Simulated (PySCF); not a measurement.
# C2H8SSeSi: core binding energies at several levels of theory

Aim: compute the core binding energies of C2H8SSeSi (`CS[SiH2][Se]C`) at several levels, and see how far they spread and what each costs.

Computed with PySCF 2.14.0, with density-fitted response routines of our own, on a single molecule in the gas phase. Atoms are numbered from 0 throughout.

## Step 1: Starting geometry

13 atoms, charge 0, multiplicity 1; geometry from: GFN2-xTB. The atoms were then displaced at random by about 0.01 Å, so the start is not that level's minimum.

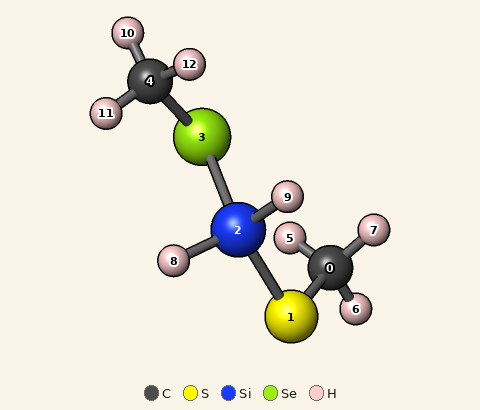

The starting geometry (carbon dark grey, sulfur yellow, silicon blue, selenium green, hydrogen pink), atoms numbered.

## Step 2: Optimising the geometry at PBE0-D3(BJ)/def2-SVP

Job settings and geometry (Å):

```
{"job": {"xc": "PBE0", "basis": "def2-SVP", "d3": "d3bj", "grid": 1, "shake": 0.01, "kind": "geom"}, "charge": 0, "multiplicity": 1}
C     -2.640320    -0.478690     0.289660
S     -1.962110    -0.694760    -1.379120
Si     0.024780     0.007560    -1.114850
Se     0.766400    -0.289870     1.040370
C      2.565710     0.273350     0.716320
H     -2.051100    -0.969750     1.015010
H     -3.648090    -0.881690     0.266360
H     -2.695750     0.612190     0.508680
H      0.864800    -0.767300    -2.000010
H      0.116120     1.438370    -1.397890
H      3.094760     0.188960     1.676720
H      3.028220    -0.362830    -0.014380
H      2.542400     1.323850     0.382790
```

The run is started by

```bash
$ OMP_NUM_THREADS=1 python probes_run.py task.json out
```

This one command runs all jobs of the session in turn.

The program printed:

```text
step   0  E = -3169.09994265  max force = 0.035450
step   1  E = -3169.10612138  max force = 0.008504
step   2  E = -3169.10695440  max force = 0.001162
step   3  E = -3169.10806356  max force = 0.008028
step   4  E = -3169.10861614  max force = 0.008287
step   5  E = -3169.10900373  max force = 0.003012
step   6  E = -3169.10920879  max force = 0.002875
step   7  E = -3169.10927273  max force = 0.002632
step   8  E = -3169.10939298  max force = 0.001653
step   9  E = -3169.10946112  max force = 0.001327
step  10  E = -3169.10951363  max force = 0.001202
step  11  E = -3169.10952645  max force = 0.000358
optimisation converged
```

It took 91 s on 1 thread of Arm Neoverse V2, shared host; peak memory 0.59 GiB.

Along the way:

```csv
step,energy from step 0 (eV),largest force component (eV/Å)
0,0.0000,1.8229
1,-0.1681,0.4373
2,-0.1908,0.0598
3,-0.2210,0.4128
4,-0.2360,0.4261
5,-0.2466,0.1549
6,-0.2521,0.1478
7,-0.2539,0.1353
8,-0.2572,0.0850
9,-0.2590,0.0682
10,-0.2604,0.0618
11,-0.2608,0.0184
```

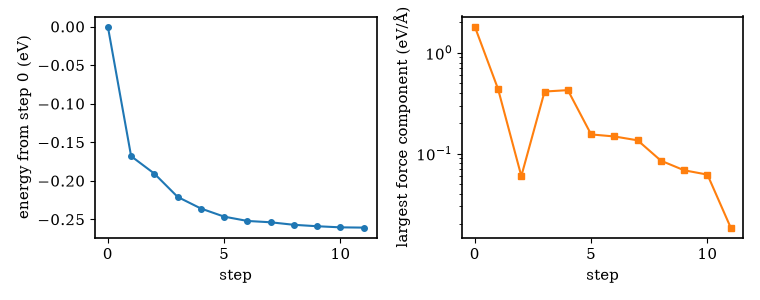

Energy and largest force along the relaxation.

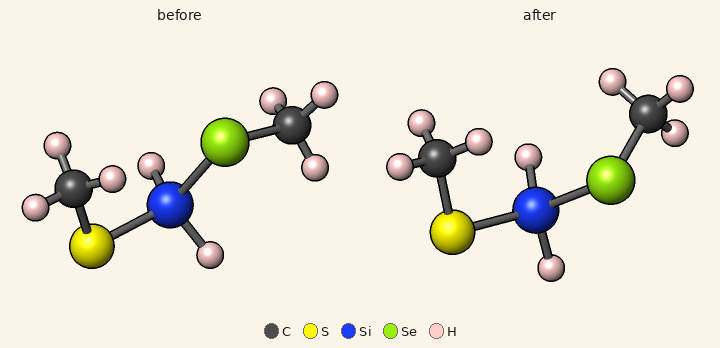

Before and after, at one scale.

Close pairs (by a distance rule), those that changed most:

```csv
bond,before (Å),after (Å),change (Å)
Si2–H8,1.446,1.491,+0.046
Se3–C4,1.913,1.958,+0.045
C0–H5,1.056,1.099,+0.043
Si2–H9,1.461,1.498,+0.037
C4–H11,1.074,1.097,+0.023
Si2–Se3,2.299,2.283,-0.016
C0–H7,1.114,1.099,-0.015
C0–H6,1.086,1.098,+0.012
```

The end geometry stands in the next job.

```csv
at the end point,value
point group (found at 0.08 Å tolerance),C1
"rotational constants (GHz, main isotopes)","3.846, 0.966, 0.914"
dipole moment (D),2.32
```

## Step 3: X-ray photoelectron lines: SCAN, X2C

Job settings and geometry (Å):

```
{"job": {"kind": "xps"}, "charge": 0, "multiplicity": 1}
C     -2.256105     0.036511     0.384186
S     -1.825865    -0.688121    -1.231391
Si     0.259287    -0.245926    -1.311818
Se     1.321774    -1.207690     0.464927
C      2.589250     0.234379     0.847455
H     -1.564826    -0.313211     1.163770
H     -3.272940    -0.303007     0.621689
H     -2.246958     1.134761     0.339659
H      0.698396    -0.776907    -2.634150
H      0.555715     1.220010    -1.227228
H      3.048296    -0.007398     1.815071
H      3.370241     0.284736     0.078812
H      2.068372     1.197413     0.924704
```

Method: delta-SCF UKS SCAN, pcX-2 on the ionised atom, pcseg-1 elsewhere, spin-free X2C.

The program printed:

```text
ground state, core basis on atom 0 (C), 162 functions
  cycle   1  E = -3193.64698564  |g| = 3.91e-01
  cycle   2  E = -3193.61267937  |g| = 5.14e-01
  cycle   3  E = -3193.69164542  |g| = 7.98e-02
  cycle   4  E = -3193.69383374  |g| = 2.61e-02
  cycle   5  E = -3193.69406239  |g| = 6.53e-03
  cycle   6  E = -3193.69407661  |g| = 2.37e-03
  cycle   7  E = -3193.69407630  |g| = 8.48e-04
  cycle   8  E = -3193.69407838  |g| = 1.65e-04
  E(ground) = -3193.75440965 Eh
hole in C 1s of atom 0
  cycle   1  E = -3182.41369485  |g| = 1.50e+00
  cycle   2  E = -3180.24343777  |g| = 2.22e+00
  cycle   3  E = -3182.41350273  |g| = 8.89e-01
  cycle   4  E = -3182.93373095  |g| = 3.26e-01
  cycle   5  E = -3182.97945591  |g| = 1.40e-01
  cycle   6  E = -3182.98857653  |g| = 4.00e-02
  cycle   7  E = -3182.98952855  |g| = 1.31e-02
  cycle   8  E = -3182.98963268  |g| = 5.46e-03
  cycle   9  E = -3182.98965721  |g| = 1.77e-03
  cycle  10  E = -3182.98966109  |g| = 8.81e-04
  cycle  11  E = -3182.98966130  |g| = 5.10e-04
  cycle  12  E = -3182.98966383  |g| = 2.27e-04
  E(ion) = -3183.05055483 Eh   <S^2> = 0.7750   hole on atom = 1.000   binding energy = 291.267 eV
ground state, core basis on atom 1 (S), 173 functions
  cycle   1  E = -3193.84205704  |g| = 4.05e-01
  cycle   2  E = -3193.84176621  |g| = 5.03e-02
  cycle   3  E = -3193.84080674  |g| = 7.66e-02
  cycle   4  E = -3193.84248980  |g| = 4.66e-03
  cycle   5  E = -3193.84248840  |g| = 1.67e-03
  cycle   6  E = -3193.84249004  |g| = 3.23e-04
  E(ground) = -3193.88865792 Eh
hole in S 1s of atom 1
  cycle   1  E = -3101.60832875  |g| = 5.08e+00
  cycle   2  E = -3100.17359041  |g| = 2.58e+00
  cycle   3  E = -3092.14449865  |g| = 3.00e+00
  cycle   4  E = -3102.78673719  |g| = 3.04e-01
  cycle   5  E = -3102.75731199  |g| = 3.67e-01
  cycle   6  E = -3102.83583535  |g| = 5.35e-02
  cycle   7  E = -3102.83743829  |g| = 1.89e-02
  cycle   8  E = -3102.83765026  |g| = 4.86e-03
  cycle   9  E = -3102.83766067  |g| = 2.16e-03
  cycle  10  E = -3102.83766178  |g| = 5.50e-04
  cycle  11  E = -3102.83766138  |g| = 1.72e-04
  E(ion) = -3102.87538375 Eh   <S^2> = 0.7516   hole on atom = 1.000   binding energy = 2476.597 eV
hole in S 2p of atom 1
  cycle   1  E = -3187.16832070  |g| = 1.53e+00
  cycle   2  E = -3185.43989405  |g| = 1.81e+00
  cycle   3  E = -3187.06614590  |g| = 8.77e-01
  cycle   4  E = -3187.60543743  |g| = 1.51e-01
  cycle   5  E = -3187.61669110  |g| = 9.94e-02
  cycle   6  E = -3187.62160142  |g| = 3.52e-02
  cycle   7  E = -3187.62224864  |g| = 1.29e-02
  cycle   8  E = -3187.62235645  |g| = 2.60e-03
  cycle   9  E = -3187.62236009  |g| = 1.30e-03
  cycle  10  E = -3187.62236289  |g| = 6.92e-04
  cycle  11  E = -3187.62236253  |g| = 2.90e-04
  E(ion) = -3187.67604855 Eh   <S^2> = 0.7534   hole on atom = 1.001   binding energy = 169.054 eV
  2p3/2 = 168.795 eV   2p1/2 = 170.040 eV
ground state, core basis on atom 2 (Si), 173 functions
  cycle   1  E = -3193.78945516  |g| = 2.88e-01
  cycle   2  E = -3193.78931483  |g| = 4.69e-02
  cycle   3  E = -3193.78882287  |g| = 5.58e-02
  cycle   4  E = -3193.78972265  |g| = 1.02e-02
  cycle   5  E = -3193.78974642  |g| = 1.47e-03
  cycle   6  E = -3193.78974821  |g| = 2.78e-04
  E(ground) = -3193.80801304 Eh
hole in Si 1s of atom 2
  cycle   1  E = -3124.83007103  |g| = 4.35e+00
  cycle   2  E = -3123.96821840  |g| = 2.53e+00
  cycle   3  E = -3124.55129696  |g| = 1.29e+00
  cycle   4  E = -3125.74829750  |g| = 4.82e-01
  cycle   5  E = -3125.90146875  |g| = 1.01e-01
  cycle   6  E = -3125.90513875  |g| = 5.13e-02
  cycle   7  E = -3125.90664222  |g| = 1.99e-02
  cycle   8  E = -3125.90691510  |g| = 5.13e-03
  cycle   9  E = -3125.90693119  |g| = 2.40e-03
  cycle  10  E = -3125.90693650  |g| = 8.23e-04
  cycle  11  E = -3125.90693591  |g| = 3.80e-04
  E(ion) = -3125.93388273 Eh   <S^2> = 0.7529   hole on atom = 1.000   binding energy = 1846.949 eV
hole in Si 2p of atom 2
  cycle   1  E = -3189.49302187  |g| = 1.24e+00
  cycle   2  E = -3188.66208858  |g| = 1.57e+00
  cycle   3  E = -3189.63152855  |g| = 5.20e-01
  cycle   4  E = -3189.81939801  |g| = 1.53e-01
  cycle   5  E = -3189.83392354  |g| = 4.01e-02
  cycle   6  E = -3189.83482153  |g| = 1.54e-02
  cycle   7  E = -3189.83495393  |g| = 5.41e-03
  cycle   8  E = -3189.83497033  |g| = 1.72e-03
  cycle   9  E = -3189.83497080  |g| = 6.86e-04
  cycle  10  E = -3189.83497263  |g| = 3.45e-04
  E(ion) = -3189.86548545 Eh   <S^2> = 0.7522   hole on atom = 1.003   binding energy = 107.282 eV
  2p3/2 = 107.099 eV   2p1/2 = 107.724 eV
ground state, core basis on atom 4 (C), 162 functions
  cycle   1  E = -3193.69558520  |g| = 5.89e-02
  cycle   2  E = -3193.69550012  |g| = 2.59e-02
  cycle   3  E = -3193.69547961  |g| = 2.71e-02
  cycle   4  E = -3193.69571042  |g| = 3.03e-03
  cycle   5  E = -3193.69571489  |g| = 8.15e-04
  cycle   6  E = -3193.69571609  |g| = 1.36e-04
  E(ground) = -3193.75536532 Eh
hole in C 1s of atom 4
  cycle   1  E = -3182.41556731  |g| = 1.50e+00
  cycle   2  E = -3180.31721656  |g| = 2.20e+00
  cycle   3  E = -3182.51782360  |g| = 8.00e-01
  cycle   4  E = -3182.93685877  |g| = 3.18e-01
  cycle   5  E = -3182.98902858  |g| = 1.25e-01
  cycle   6  E = -3182.99694948  |g| = 3.53e-02
  cycle   7  E = -3182.99770341  |g| = 1.05e-02
  cycle   8  E = -3182.99776543  |g| = 3.88e-03
  cycle   9  E = -3182.99777680  |g| = 1.20e-03
  cycle  10  E = -3182.99778040  |g| = 6.29e-04
  cycle  11  E = -3182.99778039  |g| = 2.78e-04
  E(ion) = -3183.05706353 Eh   <S^2> = 0.7729   hole on atom = 1.000   binding energy = 291.116 eV
```

Run time: 35 s. Hardware: 1 thread of Arm Neoverse V2, shared host; peak memory 0.68 GiB.

The holes in one table. −ε is the ground-state orbital energy:

```csv
hole,stands for,environment,ΔSCF (eV; 2p as the shell's mean),−ε (eV),⟨S²⟩
C1s on C0,C0,methyl carbon bonded to S,291.27,274.6,0.775
S1s on S1,S1,"sulfur bonded to C, Si",2476.60,2414.8,0.752
S2p on S1,S1,"sulfur bonded to C, Si",169.21,157.9,0.753
Si1s on Si2,Si2,"silicon bonded to S, Se, 2 H",1846.95,1794.3,0.753
Si2p on Si2,Si2,"silicon bonded to S, Se, 2 H",107.31,97.0,0.752
C1s on C4,C4,methyl carbon bonded to Se,291.12,274.6,0.773
```

With the spin-orbit splitting: S1 2p3/2 168.80, 2p1/2 170.04 eV; Si2 2p3/2 107.10, 2p1/2 107.72 eV. The table gives each 2p level as the mean over the whole 2p shell (two parts 2p3/2, one part 2p1/2), which differs a little from the single hole in the log.

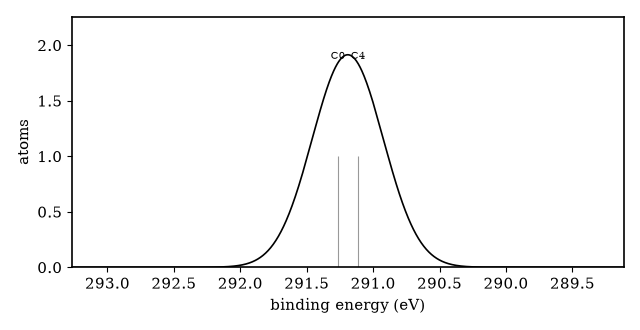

The C1s photoelectron lines, weighted by the number of atoms. Lines are broadened to a width of 0.60 eV (Gaussian).

## Step 4: Core holes by ΔSCF: B3LYP, X2C

Same as in step 3 but for these lines:

```diff
@@ -1,2 +1,2 @@
-{"job": {"kind": "xps"}, "charge": 0, "multiplicity": 1}
+{"job": {"kind": "xps", "xc": "B3LYP"}, "charge": 0, "multiplicity": 1}
 C     -2.256105     0.036511     0.384186
```

Level: delta-SCF UKS B3LYP, pcX-2 on the ionised atom, pcseg-1 elsewhere, spin-free X2C.

The program printed:

```text
ground state, core basis on atom 0 (C), 162 functions
  cycle   1  E = -3193.65484502  |g| = 3.25e-01
  cycle   2  E = -3193.64425335  |g| = 3.75e-01
  cycle   3  E = -3193.68795423  |g| = 5.07e-02
  cycle   4  E = -3193.68878699  |g| = 1.64e-02
  cycle   5  E = -3193.68886866  |g| = 5.25e-03
  cycle   6  E = -3193.68887447  |g| = 1.45e-03
  cycle   7  E = -3193.68887817  |g| = 3.24e-04
  E(ground) = -3193.69240908 Eh
hole in C 1s of atom 0
  cycle   1  E = -3182.41585987  |g| = 1.51e+00
  cycle   2  E = -3180.53074618  |g| = 2.18e+00
  cycle   3  E = -3182.69356852  |g| = 6.35e-01
  cycle   4  E = -3182.94942304  |g| = 2.49e-01
  cycle   5  E = -3182.98095738  |g| = 7.67e-02
  cycle   6  E = -3182.98381063  |g| = 1.61e-02
  cycle   7  E = -3182.98397728  |g| = 6.57e-03
  cycle   8  E = -3182.98400543  |g| = 2.09e-03
  cycle   9  E = -3182.98400684  |g| = 7.44e-04
  cycle  10  E = -3182.98401021  |g| = 3.55e-04
  E(ion) = -3182.98748899 Eh   <S^2> = 0.7622   hole on atom = 1.000   binding energy = 291.296 eV
ground state, core basis on atom 1 (S), 173 functions
  cycle   1  E = -3193.82435646  |g| = 2.23e-01
  cycle   2  E = -3193.82446070  |g| = 3.76e-02
  cycle   3  E = -3193.82447150  |g| = 2.44e-02
  cycle   4  E = -3193.82457988  |g| = 5.98e-03
  cycle   5  E = -3193.82459060  |g| = 1.22e-03
  cycle   6  E = -3193.82459176  |g| = 1.62e-04
  E(ground) = -3193.82816920 Eh
hole in S 1s of atom 1
  cycle   1  E = -3101.67337603  |g| = 5.14e+00
  cycle   2  E = -3100.39981637  |g| = 2.56e+00
  cycle   3  E = -3093.61755632  |g| = 2.85e+00
  cycle   4  E = -3102.84510930  |g| = 2.77e-01
  cycle   5  E = -3102.82523062  |g| = 3.39e-01
  cycle   6  E = -3102.88946492  |g| = 2.85e-02
  cycle   7  E = -3102.88989848  |g| = 1.19e-02
  cycle   8  E = -3102.88998530  |g| = 3.77e-03
  cycle   9  E = -3102.88999115  |g| = 1.48e-03
  cycle  10  E = -3102.88999357  |g| = 2.82e-04
  E(ion) = -3102.89363257 Eh   <S^2> = 0.7515   hole on atom = 1.000   binding energy = 2474.455 eV
hole in S 2p of atom 1
  cycle   1  E = -3187.17951437  |g| = 1.53e+00
  cycle   2  E = -3185.65228088  |g| = 1.74e+00
  cycle   3  E = -3187.22815177  |g| = 7.38e-01
  cycle   4  E = -3187.60858217  |g| = 1.22e-01
  cycle   5  E = -3187.61777011  |g| = 8.48e-02
  cycle   6  E = -3187.62138083  |g| = 2.12e-02
  cycle   7  E = -3187.62160196  |g| = 6.03e-03
  cycle   8  E = -3187.62162964  |g| = 1.30e-03
  cycle   9  E = -3187.62162973  |g| = 5.30e-04
  cycle  10  E = -3187.62163221  |g| = 1.38e-04
  E(ion) = -3187.62528208 Eh   <S^2> = 0.7519   hole on atom = 1.001   binding energy = 168.789 eV
  2p3/2 = 168.485 eV   2p1/2 = 169.714 eV
ground state, core basis on atom 2 (Si), 173 functions
  cycle   1  E = -3193.75593805  |g| = 1.64e-01
  cycle   2  E = -3193.75597383  |g| = 3.84e-02
  cycle   3  E = -3193.75595298  |g| = 2.90e-02
  cycle   4  E = -3193.75614497  |g| = 7.14e-03
  cycle   5  E = -3193.75616492  |g| = 6.18e-04
  cycle   6  E = -3193.75616599  |g| = 1.33e-04
  E(ground) = -3193.75953211 Eh
hole in Si 1s of atom 2
  cycle   1  E = -3124.83505041  |g| = 4.39e+00
  cycle   2  E = -3124.46606783  |g| = 2.35e+00
  cycle   3  E = -3125.07196045  |g| = 1.08e+00
  cycle   4  E = -3125.81877355  |g| = 4.13e-01
  cycle   5  E = -3125.93159733  |g| = 6.40e-02
  cycle   6  E = -3125.93311908  |g| = 2.70e-02
  cycle   7  E = -3125.93351478  |g| = 7.54e-03
  cycle   8  E = -3125.93354659  |g| = 1.55e-03
  cycle   9  E = -3125.93354675  |g| = 3.91e-04
  E(ion) = -3125.93693722 Eh   <S^2> = 0.7521   hole on atom = 1.000   binding energy = 1845.547 eV
hole in Si 2p of atom 2
  cycle   1  E = -3189.46772232  |g| = 1.24e+00
  cycle   2  E = -3188.99492866  |g| = 1.37e+00
  cycle   3  E = -3189.70275065  |g| = 3.94e-01
  cycle   4  E = -3189.80838319  |g| = 1.04e-01
  cycle   5  E = -3189.81511770  |g| = 2.43e-02
  cycle   6  E = -3189.81544788  |g| = 5.90e-03
  cycle   7  E = -3189.81546823  |g| = 1.57e-03
  cycle   8  E = -3189.81546931  |g| = 5.97e-04
  cycle   9  E = -3189.81546984  |g| = 1.45e-04
  E(ion) = -3189.81885082 Eh   <S^2> = 0.7524   hole on atom = 1.002   binding energy = 107.231 eV
  2p3/2 = 107.057 eV   2p1/2 = 107.678 eV
ground state, core basis on atom 4 (C), 162 functions
  cycle   1  E = -3193.68995298  |g| = 4.40e-02
  cycle   2  E = -3193.68990686  |g| = 2.25e-02
  cycle   3  E = -3193.68996982  |g| = 1.69e-02
  cycle   4  E = -3193.69004661  |g| = 2.20e-03
  cycle   5  E = -3193.69004979  |g| = 3.96e-04
  E(ground) = -3193.69325814 Eh
hole in C 1s of atom 4
  cycle   1  E = -3182.41489765  |g| = 1.51e+00
  cycle   2  E = -3180.56300496  |g| = 2.17e+00
  cycle   3  E = -3182.69558651  |g| = 6.29e-01
  cycle   4  E = -3182.94778603  |g| = 2.53e-01
  cycle   5  E = -3182.98595073  |g| = 7.64e-02
  cycle   6  E = -3182.98905648  |g| = 2.22e-02
  cycle   7  E = -3182.98937996  |g| = 5.58e-03
  cycle   8  E = -3182.98940090  |g| = 1.51e-03
  cycle   9  E = -3182.98940345  |g| = 6.67e-04
  cycle  10  E = -3182.98940403  |g| = 3.26e-04
  E(ion) = -3182.99269967 Eh   <S^2> = 0.7632   hole on atom = 1.000   binding energy = 291.177 eV
```

Run time: 58 s. Hardware: 1 thread of Arm Neoverse V2, shared host; peak memory 0.79 GiB.

The holes in one table. −ε is the ground-state orbital energy:

```csv
hole,stands for,environment,ΔSCF (eV; 2p as the shell's mean),−ε (eV),⟨S²⟩
C1s on C0,C0,methyl carbon bonded to S,291.30,277.8,0.762
S1s on S1,S1,"sulfur bonded to C, Si",2474.45,2425.0,0.752
S2p on S1,S1,"sulfur bonded to C, Si",168.89,160.2,0.752
Si1s on Si2,Si2,"silicon bonded to S, Se, 2 H",1845.55,1803.8,0.752
Si2p on Si2,Si2,"silicon bonded to S, Se, 2 H",107.26,99.6,0.752
C1s on C4,C4,methyl carbon bonded to Se,291.18,277.9,0.763
```

With the spin-orbit splitting: S1 2p3/2 168.48, 2p1/2 169.71 eV; Si2 2p3/2 107.06, 2p1/2 107.68 eV. The table gives each 2p level as the mean over the whole 2p shell (two parts 2p3/2, one part 2p1/2), which differs a little from the single hole in the log.

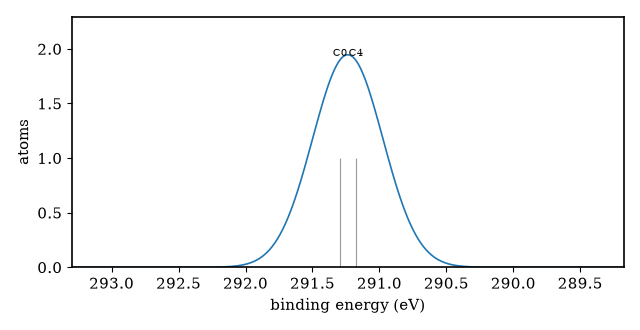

The C1s photoelectron lines, weighted by the number of atoms. Lines are broadened to a width of 0.60 eV (Gaussian).

(Part 1 of 4 ends here.)
